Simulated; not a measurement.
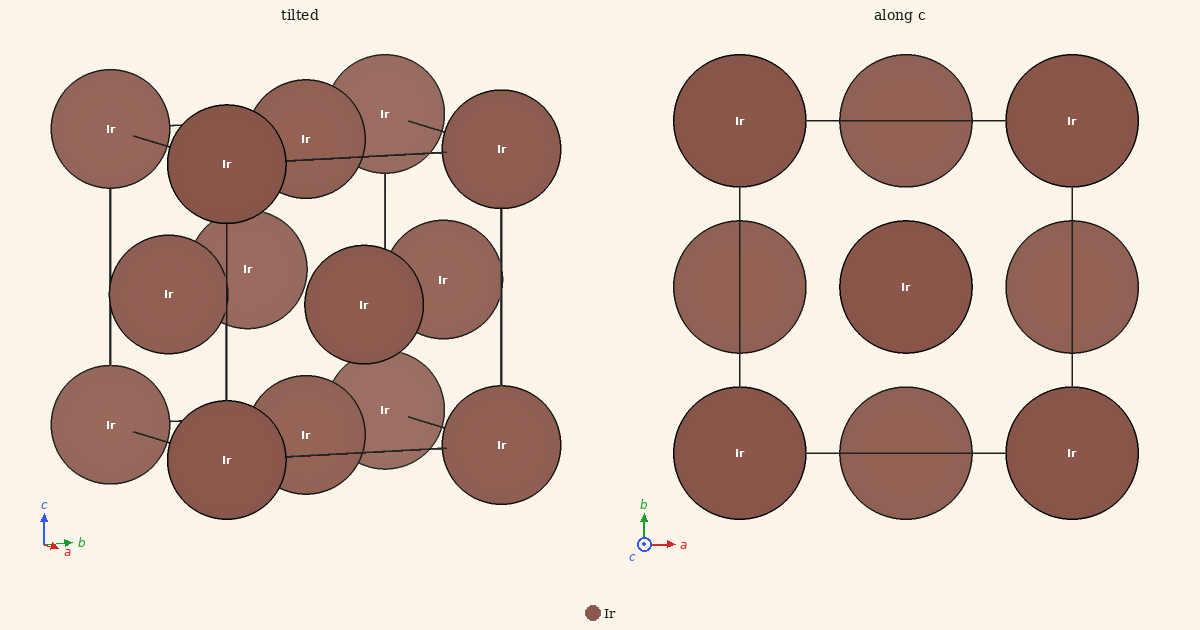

A spheres-only rendering, viewed slightly off an axis and along the c axis. The frame is the conventional unit cell; atoms at its boundary are shown with their periodic copies.

Q: What is the number of atoms per cell?

A: 4 (iridium), counting shared atoms by their share.

Q: Give the space group.

A: Fm-3m (No. 225), with Ir on 4a.

Q: Give the prototype.

A: Face-centred cubic (Cu type).

The initial geometry was the standard structure of this element. The cell was then strained or its atoms displaced on purpose. An electronic-structure calculation with the program was run on it.

A run of the r2SCAN single point behind this took 3.1 s (wall time) on 2 threads (processor not recorded). The program was a development build.
